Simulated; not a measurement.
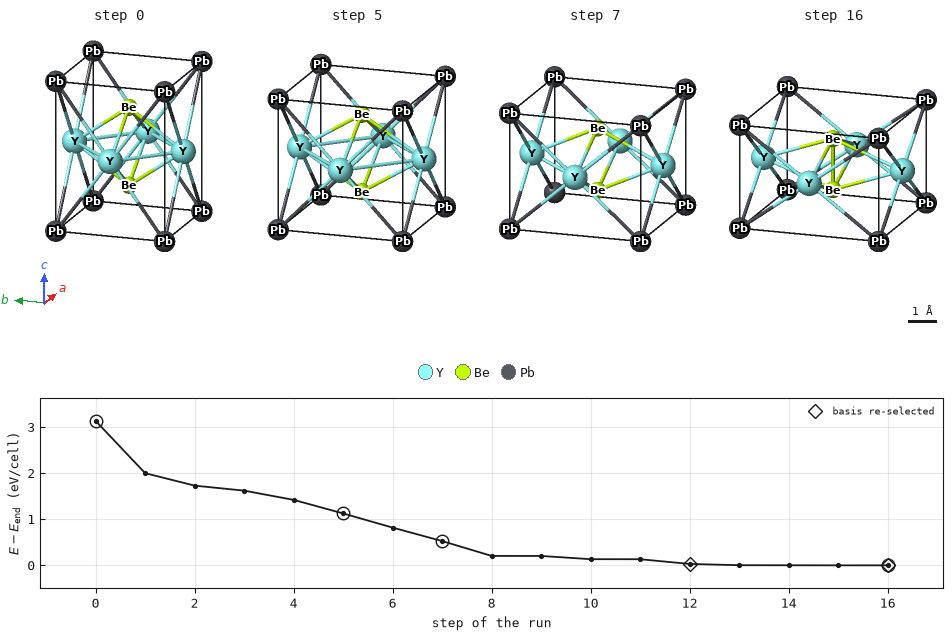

Frames of a relaxation of solid Y₂Be₂Pb (a generated structure, set up in P4/mmm) (coarse preliminary run), marked on the history of the run. The picture is a ball-and-stick view of the cell of the calculation, seen from a free direction.

Method: DFT PBE, scalar-relativistic, plane waves, PAW.

The input:
```yaml
crystal:
  lattice:
    - [4.2193275, 0.0, 0.0]
    - [0.0, 4.2193275, 0.0]
    - [0.0, 0.0, 5.72339353]
  atoms:
    - { symbol: "Y", position: [0.0, 0.5, 0.5] }
    - { symbol: "Y", position: [0.5, 0.0, 0.5] }
    - { symbol: Be, position: [0.5, 0.5, 0.23999999] }
    - { symbol: Be, position: [0.5, 0.5, 0.76000001] }
    - { symbol: Pb, position: [0.0, 0.0, 0.0] }
basis:
  ecutwfc: 420
kpoints:
  mp_grid: { grid: [4, 4, 4] }
hamiltonian:
  xc: pbe
scf:
  occupations: { method: gaussian, width: 0.1 }
  lower_state_search: "off"
output:
  forces: true
  stress: true
  eigenvalues: true
relax:
  adjacent_minimum: "off"
  f_tol: 0.04
  max_steps: 70
  cell: { stress_tol: 0.4 }
```

Run as
```bash
dft run input.yaml --threads 1 --pin off --max-ram 2560MiB --backend cpu --events-out ev --progress --plain --runs-dir out
```

### Describe the path.

The energy falls by 3.137 eV per cell of the calculation in 14 accepted moves (16 points after the start). The largest force component goes from 2.6 to 0.0042 eV/Å. The pressure goes from 9.55 to 0.00 GPa. At 2 points the geometry stayed and the basis and grid were re-selected for the new cell (energy shift of 0.102 eV per cell of the calculation at most each time). The largest moves relative to the cell, 0.050 Å, are those of Be3 and Be4. Be3 goes along +c. Y and Pb stay in place. The drawn cell changes as follows: a = b 4.219 → 5.387 Å (+27.7 %), c 5.723 → 3.940 Å (−31.2 %); the volume changes by +12.2 %. Among the contacts that change: Be3–Be4 2.976 → 1.949 Å, Y1–Y2 2.984 → 3.809 Å, Be3–Be4 (another image) 2.747 → 1.991 Å, Y1–Be3 2.582 → 2.864 Å. New near contacts form: Be3–Be4 (2.98 → 1.95 Å). Bond angles that change, for instance: Y1–Be3–Y1 109.6° → 140.2°, Y1–Be3–Y2 70.6° → 83.4°. The space group stays P4/mmm (No. 123). Energy changes below include the shifts from bases selected anew. From step 0 to 5: Be atoms move most (0.18 Å), volume +14.1 %, energy −2.010 eV per cell of the calculation. From step 5 to 7: Be atoms move most (0.12 Å), volume −1.7 %, energy −0.600 eV per cell of the calculation. From step 7 to 16: Be atoms move most (0.09 Å), energy −0.527 eV per cell of the calculation.

```json
{"step": "0", "E − E(0), meV/atom": "0.00", "largest force component, eV/Å": "2.5605", "pressure, GPa": "9.55", "volume, Å³/atom": "20.378", "note": ""}
{"step": "1", "E − E(0), meV/atom": "-227.06", "largest force component, eV/Å": "1.4322", "pressure, GPa": "2.95", "volume, Å³/atom": "21.567", "note": ""}
{"step": "2", "E − E(0), meV/atom": "-281.25", "largest force component, eV/Å": "0.8621", "pressure, GPa": "2.06", "volume, Å³/atom": "21.684", "note": ""}
{"step": "3", "E − E(0), meV/atom": "-302.99", "largest force component, eV/Å": "0.2497", "pressure, GPa": "0.78", "volume, Å³/atom": "22.336", "note": ""}
{"step": "4", "E − E(0), meV/atom": "-343.15", "largest force component, eV/Å": "0.2532", "pressure, GPa": "-0.46", "volume, Å³/atom": "23.128", "note": ""}
{"step": "5", "E − E(0), meV/atom": "-402.02", "largest force component, eV/Å": "0.1752", "pressure, GPa": "-0.73", "volume, Å³/atom": "23.253", "note": ""}
{"step": "6", "E − E(0), meV/atom": "-463.59", "largest force component, eV/Å": "0.4908", "pressure, GPa": "-1.42", "volume, Å³/atom": "23.430", "note": ""}
{"step": "7", "E − E(0), meV/atom": "-522.09", "largest force component, eV/Å": "0.6042", "pressure, GPa": "-0.83", "volume, Å³/atom": "22.859", "note": ""}
{"step": "8", "E − E(0), meV/atom": "-586.47", "largest force component, eV/Å": "0.3354", "pressure, GPa": "-0.01", "volume, Å³/atom": "22.313", "note": ""}
{"step": "9", "E − E(0), meV/atom": "-586.62", "largest force component, eV/Å": "1.1108", "pressure, GPa": "1.91", "volume, Å³/atom": "21.733", "note": ""}
{"step": "10", "E − E(0), meV/atom": "-600.67", "largest force component, eV/Å": "0.0486", "pressure, GPa": "-0.36", "volume, Å³/atom": "22.396", "note": ""}
{"step": "11", "E − E(0), meV/atom": "-600.84", "largest force component, eV/Å": "0.0083", "pressure, GPa": "0.05", "volume, Å³/atom": "22.257", "note": ""}
{"step": "12", "E − E(0), meV/atom": "-621.34", "largest force component, eV/Å": "0.0087", "pressure, GPa": "1.36", "volume, Å³/atom": "22.257", "note": "same geometry, new basis"}
{"step": "13", "E − E(0), meV/atom": "-626.78", "largest force component, eV/Å": "0.0218", "pressure, GPa": "0.35", "volume, Å³/atom": "22.705", "note": ""}
{"step": "14", "E − E(0), meV/atom": "-627.04", "largest force component, eV/Å": "0.0107", "pressure, GPa": "-0.05", "volume, Å³/atom": "22.902", "note": ""}
{"step": "15", "E − E(0), meV/atom": "-627.36", "largest force component, eV/Å": "0.0041", "pressure, GPa": "0.00", "volume, Å³/atom": "22.868", "note": ""}
{"step": "16", "E − E(0), meV/atom": "-627.41", "largest force component, eV/Å": "0.0042", "pressure, GPa": "0.00", "volume, Å³/atom": "22.868", "note": "same geometry, new basis"}
```

Limits of the set-up: the k-point mesh may be coarse for a cell with partly filled bands.

Time and hardware: the PBE cell relaxation behind this (5 atoms in its input) took 29 s of wall time on one thread of Intel Xeon 6975P-C (Granite Rapids), with a peak memory of 0.49 GiB. The host was shared with other jobs. The program was a development build.
